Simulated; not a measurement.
# Layer-resolved density of states of 2H-WSeTe bilayer, 2H (AA')

The density of states of 2H-WSeTe bilayer, 2H (AA'), projected onto the atoms of each layer (PBE-D3(BJ), 18 × 18 k-points in the plane). Symbols along the top name the layers, the dashed line is the valence edge. The brightest or darkest 1 % of values share one colour.

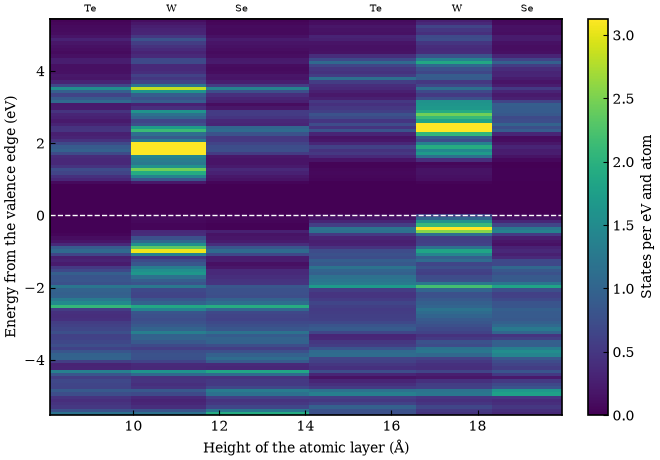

On this mesh of k-points the gap is 0.86 eV, and no layer has states in it. In the top 1 eV of the valence band the W layer at 17.5 Å has the most states per atom (1.41 per eV), in the lowest 1 eV of the conduction band the W layer at 10.9 Å (1.81). Spin–orbit coupling is left out. The sheet is a model: the run doesn't tell whether it can be made.

Values given without a source come from calculations.

Cost of the run (SCF, bands and DOS, PBE-D3(BJ), TeWSe, 6 atoms, k-mesh 18×18×1, cutoff 420 eV): 46 s of wall time on 4 threads of Arm Neoverse V1, shared host.
